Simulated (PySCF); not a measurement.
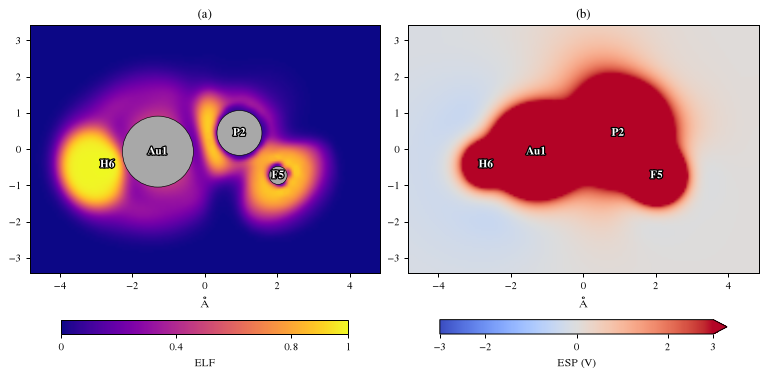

The picture shows: AuF3HP (Au(PF3)H). (a) electron localisation function; (b) electrostatic potential on the plane of atoms Au1, P2 and F5. Grey discs cover the atomic cores in the ELF map.

Geometry: GFN2-xTB.

Theory: PySCF, PBE/pcSseg-1 Au:x2c-TZVPall-2c, SCF density, gas phase, X2C.

Input file:

```
{"job": {"kind": "hnmr", "xc": "PBE", "basis": {"default": "pcSseg-1", "Au": "x2c-TZVPall-2c"}, "rel": "so"}, "charge": 0, "multiplicity": 1}
Au    -0.025760     0.019870    -1.716630
P     -0.008070     0.026550     0.592620
F     -1.088440     0.758820     1.498710
F      1.237670     0.560910     1.416680
F     -0.097030    -1.348000     1.374820
H     -0.018370    -0.018150    -3.166210
```

Run with:

```sh
OMP_NUM_THREADS=1 python heavy_run.py task.json out
```

Read the bonding off the picture.

Answer. Atoms in the plane: Au, P, F and H. P–F (1.58 Å): the ELF peaks at about 0.80 in the valence shell of F, 0.5 Å from its nucleus, and is about 0.60 at the midpoint. P–Au (2.31 Å): the ELF peaks at about 0.85 in the valence shell of P, 0.8 Å from its nucleus, and is about 0.35 at the midpoint. Au–H (1.45 Å): the ELF climbs to about 1 towards the hydrogen. The ELF also peaks beside F5, away from the bonds: lone-pair regions. Outside the dense part of the molecule the potential is most negative (−0.4 V) near H6.

Timing: the PBE/pcSseg-1 Au:x2c-TZVPall-2c NMR shielding run behind this (6 atoms in its input) needed 89 s (wall time) on one thread of Arm Neoverse V2, with a peak memory of 0.83 GiB. The host was shared with other jobs.
